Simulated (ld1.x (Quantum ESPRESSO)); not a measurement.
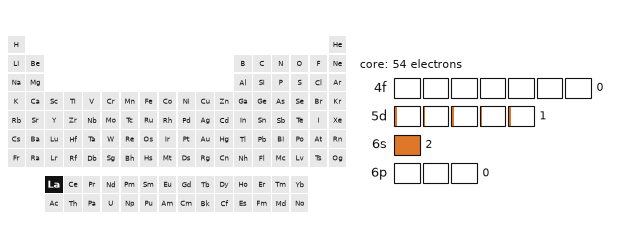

Left, the place of lanthanum in the periodic table; right, the valence shells of the reference configuration: a box for each of the 2l + 1 orbitals, shaded by the share of the shell that is filled, with the electron count at the right.

## Pseudopotential generation for La (part 1 of 2)

- system: lanthanum (La, Z = 57), core [Xe], reference valence 4f0 5d1 6s2 6p0, valence charge 3.
- method: TM potential, PBE, fully relativistic, made with ld1.x (Quantum ESPRESSO) 7.5

## The input
```
 &input
   title='La', zed=57., rel=2, dft='PBE', iswitch=3,
   config='[Xe] 4f0 5d1 6s2 6p0', rel_dist='average',
   nld=7, rlderiv=4.25, eminld=-2.0, emaxld=5.0, deld=0.02
 /
 &inputp
   pseudotype=2, tm=.true., lloc=1,
   nlcc=.true.,
   file_pseudopw='La.UPF', file_wfcaegen='ae.wfc', file_wfcncgen='nc.wfc', file_beta='beta', file_chi='chi'
 /
4
6S  1  0   2.00   0.00  3.10  3.10  0.0
5D  3  2   1.00   0.00  3.90  3.90  0.0
4F  4  3   0.00   0.00  1.20  1.20  0.0
6P  2  1   0.00   0.00  3.40  3.40  0.0
 &test
   configts(1)='4f0 5d1 6s2 6p0'
 /
```

## Input of the test run
```
 &input
   title='La', zed=57., rel=2, dft='PBE', iswitch=2,
   config='[Xe] 4f0 5d1 6s2 6p0', rel_dist='average'
 /
 &test
   file_pseudo='La.UPF', nconf=8,
   configts(1)='4f0 5d1 6s2 6p0',
   configts(2)='4f0 5d1 6s1 6p0',
   configts(3)='4f0 5d1 6s0 6p0',
   configts(4)='4f0 5d1 6s1.5 6p0',
   configts(5)='4f0 5d1 6s0 6p1',
   configts(6)='4f0 5d2 6s0 6p0',
   configts(7)='4f0 5d1.5 6s1.5 6p0',
   configts(8)='4f0 5d1 6s1 6p1'
 /
```

Command:
```bash
ld1.x < La.in > La.out
```

## The program's output
```
     Program LD1 v.7.5
     --------------------------- All-electron run ----------------------------

     La
     dirac relativistic calculation

     atomic number is 57.00
     dft =PBE   lsd =0 sic =0 latt =0  beta=0.20 tr2=1.0E-14
     Exchange-correlation= PBE
                           (   1   4   3   4   0   0   0)
     mesh =1253 r(mesh) = 100.17801 a.u. xmin = -7.00 dx = 0.01250
     1 Ry =  13.60569312 eV, c = 137.03599908

     n l j   nl                  e(Ry)          e(Ha)          e(eV)
     Spin orbit split results
     1 0 0.5 1S 1( 2.00)     -2845.8504     -1422.9252    -38719.7669
     2 0 0.5 2S 1( 2.00)      -452.8446      -226.4223     -6161.2644
     2 1 0.5 2P 1( 2.00)      -427.0574      -213.5287     -5810.4120
     2 1 1.5 2P 1( 4.00)      -396.6927      -198.3463     -5397.2786
     3 0 0.5 3S 1( 2.00)       -96.8595       -48.4297     -1317.8404
     3 1 0.5 3P 1( 2.00)       -85.9931       -42.9965     -1169.9957
     3 1 1.5 3P 1( 4.00)       -80.0750       -40.0375     -1089.4752
     4 0 0.5 4S 1( 2.00)       -19.5608        -9.7804      -266.1386
     4 1 0.5 4P 1( 2.00)       -15.5631        -7.7816      -211.7469
     4 1 1.5 4P 1( 4.00)       -14.3043        -7.1522      -194.6201
     3 2 1.5 3D 1( 4.00)       -61.0522       -30.5261      -830.6571
     3 2 2.5 3D 1( 6.00)       -59.7861       -29.8931      -813.4320
     5 0 0.5 5S 1( 2.00)        -2.8574        -1.4287       -38.8770
     5 1 0.5 5P 1( 2.00)        -1.7738        -0.8869       -24.1343
     5 1 1.5 5P 1( 4.00)        -1.5895        -0.7948       -21.6269
     4 2 1.5 4D 1( 4.00)        -7.7532        -3.8766      -105.4873
     4 2 2.5 4D 1( 6.00)        -7.5346        -3.7673      -102.5141
     4 3 2.5 4F 1( 0.00)        -0.3309        -0.1654        -4.5015
     4 3 3.5 4F 1( 0.00)        -0.3106        -0.1553        -4.2259
     5 2 1.5 5D 1( 0.40)        -0.2353        -0.1177        -3.2016
     5 2 2.5 5D 1( 0.60)        -0.2215        -0.1108        -3.0138
     6 0 0.5 6S 1( 2.00)        -0.2704        -0.1352        -3.6791
     6 1 0.5 6P 1( 0.00)        -0.1082        -0.0541        -1.4724
     6 1 1.5 6P 1( 0.00)        -0.0957        -0.0478        -1.3016
     Averaged results
     1 0     1S 1( 2.00)     -2845.8504     -1422.9252    -38719.7669
     2 0     2S 1( 2.00)      -452.8446      -226.4223     -6161.2644
     2 1     2P 1( 6.00)      -406.8142      -203.4071     -5534.9897
     3 0     3S 1( 2.00)       -96.8595       -48.4297     -1317.8404
     3 1     3P 1( 6.00)       -82.0477       -41.0238     -1116.3154
     4 0     4S 1( 2.00)       -19.5608        -9.7804      -266.1386
     4 1     4P 1( 6.00)       -14.7239        -7.3620      -200.3290
     3 2     3D 1(10.00)       -60.2926       -30.1463      -820.3220
     5 0     5S 1( 2.00)        -2.8574        -1.4287       -38.8770
     5 1     5P 1( 6.00)        -1.6510        -0.8255       -22.4627
     4 2     4D 1(10.00)        -7.6221        -3.8110      -103.7034
     4 3     4F 1( 0.00)        -0.3193        -0.1596        -4.3440
     5 2     5D 1( 1.00)        -0.2270        -0.1135        -3.0889
     6 0     6S 1( 2.00)        -0.2704        -0.1352        -3.6791
     6 1     6P 1( 0.00)        -0.0999        -0.0499        -1.3586

     final scf error:  1.0E-15 reached in  24 iterations

     Etot =  -16995.022439 Ry,   -8497.511219 Ha, -231229.059917 eV

     Ekin =   18188.867978 Ry,    9094.433989 Ha,  247472.155967 eV
     Encl =  -41348.591448 Ry,  -20674.295724 Ha, -562576.246309 eV
     Eh   =    6572.473801 Ry,    3286.236901 Ha,   89423.061599 eV
     Exc  =    -407.772770 Ry,    -203.886385 Ha,   -5548.031175 eV

     normalization and overlap integrals

     s(1S/1S) =  1.000000  <r> =   0.0251  <r2> =    0.0009  r(max) =   0.0161
     s(2S/2S) =  1.000000  <r> =   0.1070  <r2> =    0.0136  r(max) =   0.0914
     s(2P/2P) =  1.000000  <r> =   0.0899  <r2> =    0.0100  r(max) =   0.0694
     s(2P/2P) =  1.000000  <r> =   0.0960  <r2> =    0.0112  r(max) =   0.0748
     s(3S/3S) =  1.000000  <r> =   0.2848  <r2> =    0.0928  r(max) =   0.2610
     s(3P/3P) =  1.000000  <r> =   0.2747  <r2> =    0.0877  r(max) =   0.2483
     s(3P/3P) =  1.000000  <r> =   0.2867  <r2> =    0.0953  r(max) =   0.2578
     s(4S/4S) =  1.000000  <r> =   0.6542  <r2> =    0.4829  r(max) =   0.6108
     s(4P/4P) =  1.000000  <r> =   0.6746  <r2> =    0.5176  r(max) =   0.6184
     s(4P/4P) =  1.000000  <r> =   0.7016  <r2> =    0.5595  r(max) =   0.6421
     s(3D/3D) =  1.000000  <r> =   0.2577  <r2> =    0.0785  r(max) =   0.2085
     s(3D/3D) =  1.000000  <r> =   0.2615  <r2> =    0.0806  r(max) =   0.2111
     s(5S/5S) =  1.000000  <r> =   1.5577  <r2> =    2.7251  r(max) =   1.4112
     s(5P/5P) =  1.000000  <r> =   1.7498  <r2> =    3.4675  r(max) =   1.5403
     s(5P/5P) =  1.000000  <r> =   1.8301  <r2> =    3.7958  r(max) =   1.5991
     s(4D/4D) =  1.000000  <r> =   0.7621  <r2> =    0.6737  r(max) =   0.6666
     s(4D/4D) =  1.000000  <r> =   0.7717  <r2> =    0.6906  r(max) =   0.6750
     s(4F/4F) =  1.000000  <r> =   1.1737  <r2> =    1.8503  r(max) =   0.7460
     s(4F/4F) =  1.000000  <r> =   1.1872  <r2> =    1.8994  r(max) =   0.7460
     s(5D/5D) =  1.000000  <r> =   2.9627  <r2> =   10.5835  r(max) =   2.1857
     s(5D/5D) =  1.000000  <r> =   3.0308  <r2> =   11.0918  r(max) =   2.2411
     s(6S/6S) =  1.000000  <r> =   4.4240  <r2> =   22.1430  r(max) =   3.8361
     s(6P/6P) =  1.000000  <r> =   5.7915  <r2> =   38.4124  r(max) =   4.8040
     s(6P/6P) =  1.000000  <r> =   6.0737  <r2> =   42.2516  r(max) =   5.0503

     ------------------------ End of All-electron run ------------------------

     --------------------- Generating NC pseudopotential ---------------------

      Generating local pot.: lloc=1, j= 0.50, matching radius rcloc =   3.4000

      Generating local pot.: lloc=1, j= 1.50, matching radius rcloc =   3.4000

      Computing core charge for nlcc:

       r > 2.70 : true rho core
       r < 2.70 : rho core = a sin(br)/r    a=   1.14  b=   1.01

      Integrated core pseudo-charge :   3.82

     Fully relativistic calculation: |psi|^2

     Wfc 6S LC norm =  0.99997517 SC norm =  0.00002368 missing  0.00000115

     Wfc 5D LC norm =  0.99994074 SC norm =  0.00005924 missing  0.00000002

     Wfc 5D LC norm =  0.99994325 SC norm =  0.00005558 missing  0.00000117

     Wfc 4F LC norm =  0.99969306 SC norm =  0.00030694 missing  0.00000000

     Wfc 4F LC norm =  0.99969766 SC norm =  0.00030228 missing  0.00000005

      Wfc   6S  rcut= 3.102  Using Troullier-Martins method

      Wfc   5D  rcut= 3.884  Using Troullier-Martins method

      Wfc   5D  rcut= 3.884  Using Troullier-Martins method

      Wfc   4F  rcut= 1.200  Using Troullier-Martins method

      Wfc   4F  rcut= 1.200  Using Troullier-Martins method

     ------------------- End of pseudopotential generation -------------------

     --------------------------- All-electron run ----------------------------

     La
     dirac relativistic calculation

     atomic number is 57.00
     dft =PBE   lsd =0 sic =0 latt =0  beta=0.20 tr2=1.0E-14
     Exchange-correlation= PBE
                           (   1   4   3   4   0   0   0)
     mesh =1253 r(mesh) = 100.17801 a.u. xmin = -7.00 dx = 0.01250
     1 Ry =  13.60569312 eV, c = 137.03599908

     n l j   nl                  e(Ry)          e(Ha)          e(eV)
     Spin orbit split results
     1 0 0.5 1S 1( 2.00)     -2845.8504     -1422.9252    -38719.7669
     2 0 0.5 2S 1( 2.00)      -452.8446      -226.4223     -6161.2644
     2 1 0.5 2P 1( 2.00)      -427.0574      -213.5287     -5810.4120
     2 1 1.5 2P 1( 4.00)      -396.6927      -198.3463     -5397.2786
     3 0 0.5 3S 1( 2.00)       -96.8595       -48.4297     -1317.8404
     3 1 0.5 3P 1( 2.00)       -85.9931       -42.9965     -1169.9957
     3 1 1.5 3P 1( 4.00)       -80.0750       -40.0375     -1089.4752
     4 0 0.5 4S 1( 2.00)       -19.5608        -9.7804      -266.1386
     4 1 0.5 4P 1( 2.00)       -15.5631        -7.7816      -211.7469
     4 1 1.5 4P 1( 4.00)       -14.3043        -7.1522      -194.6201
     3 2 1.5 3D 1( 4.00)       -61.0522       -30.5261      -830.6571
     3 2 2.5 3D 1( 6.00)       -59.7861       -29.8931      -813.4320
     5 0 0.5 5S 1( 2.00)        -2.8574        -1.4287       -38.8770
     5 1 0.5 5P 1( 2.00)        -1.7738        -0.8869       -24.1343
     5 1 1.5 5P 1( 4.00)        -1.5895        -0.7948       -21.6269
     4 2 1.5 4D 1( 4.00)        -7.7532        -3.8766      -105.4873
     4 2 2.5 4D 1( 6.00)        -7.5346        -3.7673      -102.5141
     4 3 2.5 4F 1( 0.00)        -0.3309        -0.1654        -4.5015
     4 3 3.5 4F 1( 0.00)        -0.3106        -0.1553        -4.2259
     5 2 1.5 5D 1( 0.40)        -0.2353        -0.1177        -3.2016
     5 2 2.5 5D 1( 0.60)        -0.2215        -0.1108        -3.0138
     6 0 0.5 6S 1( 2.00)        -0.2704        -0.1352        -3.6791
     6 1 0.5 6P 1( 0.00)        -0.1082        -0.0541        -1.4724
     6 1 1.5 6P 1( 0.00)        -0.0957        -0.0478        -1.3016
     Averaged results
     1 0     1S 1( 2.00)     -2845.8504     -1422.9252    -38719.7669
     2 0     2S 1( 2.00)      -452.8446      -226.4223     -6161.2644
     2 1     2P 1( 6.00)      -406.8142      -203.4071     -5534.9897
     3 0     3S 1( 2.00)       -96.8595       -48.4297     -1317.8404
     3 1     3P 1( 6.00)       -82.0477       -41.0238     -1116.3154
     4 0     4S 1( 2.00)       -19.5608        -9.7804      -266.1386
     4 1     4P 1( 6.00)       -14.7239        -7.3620      -200.3290
     3 2     3D 1(10.00)       -60.2926       -30.1463      -820.3220
     5 0     5S 1( 2.00)        -2.8574        -1.4287       -38.8770
     5 1     5P 1( 6.00)        -1.6510        -0.8255       -22.4627
     4 2     4D 1(10.00)        -7.6221        -3.8110      -103.7034
     4 3     4F 1( 0.00)        -0.3193        -0.1596        -4.3440
     5 2     5D 1( 1.00)        -0.2270        -0.1135        -3.0889
     6 0     6S 1( 2.00)        -0.2704        -0.1352        -3.6791
     6 1     6P 1( 0.00)        -0.0999        -0.0499        -1.3586

     final scf error:  1.0E-15 reached in  24 iterations

     Etot =  -16995.022439 Ry,   -8497.511219 Ha, -231229.059917 eV

     Ekin =   18188.867978 Ry,    9094.433989 Ha,  247472.155967 eV
     Encl =  -41348.591448 Ry,  -20674.295724 Ha, -562576.246309 eV
     Eh   =    6572.473801 Ry,    3286.236901 Ha,   89423.061599 eV
     Exc  =    -407.772770 Ry,    -203.886385 Ha,   -5548.031175 eV

     normalization and overlap integrals

     s(1S/1S) =  1.000000  <r> =   0.0251  <r2> =    0.0009  r(max) =   0.0161
     s(2S/2S) =  1.000000  <r> =   0.1070  <r2> =    0.0136  r(max) =   0.0914
     s(2P/2P) =  1.000000  <r> =   0.0899  <r2> =    0.0100  r(max) =   0.0694
     s(2P/2P) =  1.000000  <r> =   0.0960  <r2> =    0.0112  r(max) =   0.0748
     s(3S/3S) =  1.000000  <r> =   0.2848  <r2> =    0.0928  r(max) =   0.2610
     s(3P/3P) =  1.000000  <r> =   0.2747  <r2> =    0.0877  r(max) =   0.2483
     s(3P/3P) =  1.000000  <r> =   0.2867  <r2> =    0.0953  r(max) =   0.2578
     s(4S/4S) =  1.000000  <r> =   0.6542  <r2> =    0.4829  r(max) =   0.6108
     s(4P/4P) =  1.000000  <r> =   0.6746  <r2> =    0.5176  r(max) =   0.6184
     s(4P/4P) =  1.000000  <r> =   0.7016  <r2> =    0.5595  r(max) =   0.6421
     s(3D/3D) =  1.000000  <r> =   0.2577  <r2> =    0.0785  r(max) =   0.2085
     s(3D/3D) =  1.000000  <r> =   0.2615  <r2> =    0.0806  r(max) =   0.2111
     s(5S/5S) =  1.000000  <r> =   1.5577  <r2> =    2.7251  r(max) =   1.4112
     s(5P/5P) =  1.000000  <r> =   1.7498  <r2> =    3.4675  r(max) =   1.5403
     s(5P/5P) =  1.000000  <r> =   1.8301  <r2> =    3.7958  r(max) =   1.5991
     s(4D/4D) =  1.000000  <r> =   0.7621  <r2> =    0.6737  r(max) =   0.6666
     s(4D/4D) =  1.000000  <r> =   0.7717  <r2> =    0.6906  r(max) =   0.6750
     s(4F/4F) =  1.000000  <r> =   1.1737  <r2> =    1.8503  r(max) =   0.7460
     s(4F/4F) =  1.000000  <r> =   1.1872  <r2> =    1.8994  r(max) =   0.7460
     s(5D/5D) =  1.000000  <r> =   2.9627  <r2> =   10.5835  r(max) =   2.1857
     s(5D/5D) =  1.000000  <r> =   3.0308  <r2> =   11.0918  r(max) =   2.2411
     s(6S/6S) =  1.000000  <r> =   4.4240  <r2> =   22.1430  r(max) =   3.8361
     s(6P/6P) =  1.000000  <r> =   5.7915  <r2> =   38.4124  r(max) =   4.8040
     s(6P/6P) =  1.000000  <r> =   6.0737  <r2> =   42.2516  r(max) =   5.0503

     ------------------------ End of All-electron run ------------------------

     Computing logarithmic derivative in   4.26618
     Computing logarithmic derivative in   4.26618
     Computing the partial wave expansion
     R is outside the sphere for l=    0 j= 0.50
       no projector for channel:   1
       no projector for channel:   1
     R is outside the sphere for l=    2 j= 1.50
     R is outside the sphere for l=    2 j= 2.50
     R is outside the sphere for l=    3 j= 2.50
     R is outside the sphere for l=    3 j= 3.50

     ---------------------- Testing the pseudopotential ----------------------

     La
     dirac relativistic calculation

     atomic number is 57.00   valence charge is  3.00
     dft =PBE   lsd =0 sic =0 latt =0  beta=0.20 tr2=1.0E-14
     mesh =1253 r(mesh) = 100.17801 xmin = -7.00 dx = 0.01250

     n l  j  nl             e AE (Ry)       e PS (Ry)    De AE-PS (Ry)
     4 3 2.5 4F   1( 0.00)       -0.33085       -0.33070       -0.00016
     4 3 3.5 4F   1( 0.00)       -0.31060       -0.31060        0.00001
     3 2 1.5 5D   1( 0.40)       -0.23531       -0.23531       -0.00000
     3 2 2.5 5D   1( 0.60)       -0.22151       -0.22151        0.00000
     1 0 0.5 6S   1( 2.00)       -0.27041       -0.27041       -0.00000
     2 1 0.5 6P   1( 0.00)       -0.10822       -0.09875       -0.00947  !
     2 1 1.5 6P   1( 0.00)       -0.09567       -0.09875        0.00308

     eps = 2.5E-15  iter =  4

     Etot =  -16995.022439 Ry,   -8497.511219 Ha, -231229.059917 eV
     Etotps =    -4.913850 Ry,      -2.456925 Ha,     -66.856329 eV

     Ekin =       1.706529 Ry,       0.853265 Ha,      23.218514 eV
     Encl =      -3.440304 Ry,      -1.720152 Ha,     -46.807721 eV
     Ehrt =       2.045017 Ry,       1.022509 Ha,      27.823880 eV
     Ecxc =      -3.482233 Ry,      -1.741117 Ha,     -47.378200 eV
     (Ecc =      -2.259940 Ry,      -1.129970 Ha,     -30.748046 eV)
     Epseu=      -1.742859 Ry,      -0.871429 Ha,     -23.712802 eV

     ---------------------- End of pseudopotential test ----------------------
```

## Output of the test run (extracts)
```
     ---------------------- Testing the pseudopotential ----------------------

     La
     dirac relativistic calculation

     atomic number is 57.00   valence charge is  3.00
     dft =PBE   lsd =0 sic =0 latt =0  beta=0.20 tr2=1.0E-14
     mesh =1253 r(mesh) = 100.17801 xmin = -7.00 dx = 0.01250

     n l  j  nl             e AE (Ry)       e PS (Ry)    De AE-PS (Ry)
     4 3 2.5 4F   1( 0.00)       -0.33085       -0.33070       -0.00016
     4 3 3.5 4F   1( 0.00)       -0.31060       -0.31060        0.00001
     3 2 1.5 5D   1( 0.40)       -0.23531       -0.23531       -0.00000
     3 2 2.5 5D   1( 0.60)       -0.22151       -0.22151        0.00000
     1 0 0.5 6S   1( 2.00)       -0.27041       -0.27041       -0.00000
     2 1 0.5 6P   1( 0.00)       -0.10822       -0.09875       -0.00947  !
     2 1 1.5 6P   1( 0.00)       -0.09567       -0.09875        0.00308

     eps = 2.7E-15  iter =  4

     Etot =  -16995.022439 Ry,   -8497.511219 Ha, -231229.059917 eV
     Etotps =    -4.913850 Ry,      -2.456925 Ha,     -66.856328 eV

     Ekin =       1.706529 Ry,       0.853265 Ha,      23.218514 eV
     Encl =      -3.440304 Ry,      -1.720152 Ha,     -46.807721 eV
     Ehrt =       2.045017 Ry,       1.022509 Ha,      27.823880 eV
     Ecxc =      -3.482233 Ry,      -1.741117 Ha,     -47.378200 eV
     (Ecc =      -2.259940 Ry,      -1.129970 Ha,     -30.748046 eV)
     Epseu=      -1.742859 Ry,      -0.871429 Ha,     -23.712801 eV

     ---------------------- End of pseudopotential test ----------------------

     ---------------------- Testing the pseudopotential ----------------------

     La
     dirac relativistic calculation

     atomic number is 57.00   valence charge is  3.00
     dft =PBE   lsd =0 sic =0 latt =0  beta=0.20 tr2=1.0E-14
     mesh =1253 r(mesh) = 100.17801 xmin = -7.00 dx = 0.01250

     n l  j  nl             e AE (Ry)       e PS (Ry)    De AE-PS (Ry)
     4 3 2.5 4F   1( 0.00)       -0.75857       -0.76125        0.00268
     4 3 3.5 4F   1( 0.00)       -0.73820       -0.74105        0.00286
     3 2 1.5 5D   1( 0.40)       -0.63450       -0.63737        0.00287
     3 2 2.5 5D   1( 0.60)       -0.61876       -0.62157        0.00281
     1 0 0.5 6S   1( 1.00)       -0.61307       -0.61469        0.00162
     2 1 0.5 6P   1( 0.00)       -0.41091       -0.39769       -0.01322  !
     2 1 1.5 6P   1( 0.00)       -0.39083       -0.39769        0.00686  !

     eps = 1.5E-15  iter =  7

     Etot =  -16994.583975 Ry,   -8497.291988 Ha, -231223.094319 eV
     Etotps =    -4.474778 Ry,      -2.237389 Ha,     -60.882461 eV
     dEtot_ae =       0.438463 Ry
     dEtot_ps =       0.439071 Ry,   Delta E=      -0.000608 Ry

     Ekin =       1.744856 Ry,       0.872428 Ha,      23.739974 eV
     Encl =      -2.236967 Ry,      -1.118484 Ha,     -30.435489 eV
     Ehrt =       1.049846 Ry,       0.524923 Ha,      14.283881 eV
     Ecxc =      -3.196348 Ry,      -1.598174 Ha,     -43.488527 eV
     (Ecc =      -2.259940 Ry,      -1.129970 Ha,     -30.748046 eV)
     Epseu=      -1.836165 Ry,      -0.918083 Ha,     -24.982300 eV

     ---------------------- End of pseudopotential test ----------------------

     ---------------------- Testing the pseudopotential ----------------------

     La
     dirac relativistic calculation

     atomic number is 57.00   valence charge is  3.00
     dft =PBE   lsd =0 sic =0 latt =0  beta=0.20 tr2=1.0E-14
     mesh =1253 r(mesh) = 100.17801 xmin = -7.00 dx = 0.01250

     n l  j  nl             e AE (Ry)       e PS (Ry)    De AE-PS (Ry)
     4 3 2.5 4F   1( 0.00)       -1.25839       -1.27083        0.01243  !
     4 3 3.5 4F   1( 0.00)       -1.23781       -1.25043        0.01262  !
     3 2 1.5 5D   1( 0.40)       -1.09039       -1.10008        0.00969  !
     3 2 2.5 5D   1( 0.60)       -1.07252       -1.08203        0.00950  !
     1 0 0.5 6S   1( 0.00)       -0.99346       -0.99937        0.00591  !
     2 1 0.5 6P   1( 0.00)       -0.75070       -0.74754       -0.00316
     2 1 1.5 6P   1( 0.00)       -0.72228       -0.74754        0.02526  !

     eps = 3.6E-18  iter =  7

     Etot =  -16993.783834 Ry,   -8496.891917 Ha, -231212.207847 eV
     Etotps =    -3.671058 Ry,      -1.835529 Ha,     -49.947292 eV
     dEtot_ae =       1.238604 Ry
     dEtot_ps =       1.242791 Ry,   Delta E=      -0.004187 Ry

     Ekin =       1.711173 Ry,       0.855586 Ha,      23.281689 eV
     Encl =      -0.999789 Ry,      -0.499895 Ha,     -13.602827 eV
     Ehrt =       0.343974 Ry,       0.171987 Ha,       4.680006 eV
     Ecxc =      -2.881856 Ry,      -1.440928 Ha,     -39.209648 eV
     (Ecc =      -2.259940 Ry,      -1.129970 Ha,     -30.748046 eV)
     Epseu=      -1.844560 Ry,      -0.922280 Ha,     -25.096512 eV

     ---------------------- End of pseudopotential test ----------------------
```

(Continued in part 2.) Outcome of the run: generated, with a ghost state.

Time and hardware: the run behind this took 2.8 s (wall time) on one thread (processor not recorded).
